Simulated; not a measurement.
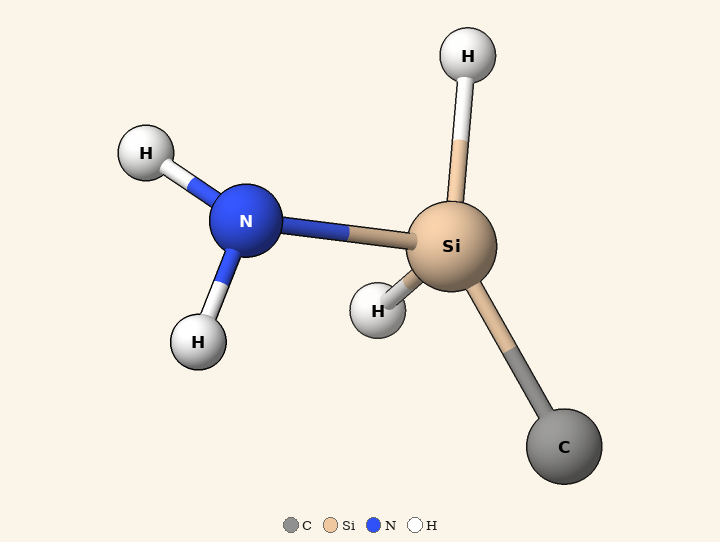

The structure as it stands in the input.

Input:

```yaml
crystal:
  periodic: [false, false, false]
  atoms:
    - {symbol: C, position_ang: [-1.181138, -0.871668, -1.007644]}
    - {symbol: Si, position_ang: [-0.290792, 0.337031, -0.235694]}
    - {symbol: N, position_ang: [1.208561, -0.055838, 0.607599]}
    - {symbol: H, position_ang: [-1.195538, 0.135795, 0.840103]}
    - {symbol: H, position_ang: [-0.332642, 1.843164, 0.011629]}
    - {symbol: H, position_ang: [1.338180, 0.394598, 1.503258]}
    - {symbol: H, position_ang: [1.323507, -1.056823, 0.711133]}
basis:
  gaussian: {orbitals: def2-SVPD}
total_charge: -1
hamiltonian: {xc: pbe, dispersion: d4}
relax: {f_tol: 0.03, max_steps: 250}
```

It was started with:

```sh
dft run in.yaml --threads 2 --pin off --events-out ev --progress --plain --max-ram 4352MiB
```

Result (its end):

```
828 factors; their error is unknown
mean field -10456.36385418 eV, -384.2642840631 hartree, gradient 1.4e-5 eV, S^2 0.000000; 1 other end points of the search recorded, 0 dependent functions left out
the calculation of the forces begins
reference -10456.36389637 eV, -384.2642856135 hartree; 16, 16 occupied and 80, 80 virtual orbitals, 828 factors
Total energy: -10456.51108003 eV, -384.2696945132 hartree
Atom 0 at    -1.389705    -0.786417    -0.120105 Å, force     0.008833     0.004932     0.003762 eV/Å
Atom 1 at    -0.226062     0.440673     0.159851 Å, force     0.000033    -0.005332    -0.000472 eV/Å
Atom 2 at     1.475033    -0.011684     0.556765 Å, force    -0.004955     0.004743     0.003412 eV/Å
Atom 3 at    -2.395930    -0.426031    -0.441505 Å, force    -0.001638     0.000652    -0.002455 eV/Å
Atom 4 at    -0.053592     1.981859     0.185250 Å, force    -0.002400     0.000257     0.000227 eV/Å
Atom 5 at     1.907498     0.537197     1.306330 Å, force     0.001032    -0.003052    -0.004888 eV/Å
Atom 6 at     1.552896    -1.009337     0.783798 Å, force    -0.000905    -0.002200     0.000415 eV/Å
Dipole moment:     0.774403     0.441712     0.393781 e Å
```

The run behind this (7 atoms in its input) took 27 s of wall time on 2 threads of Arm Neoverse V2. The host was shared, so the time is rough. The program was a development build.
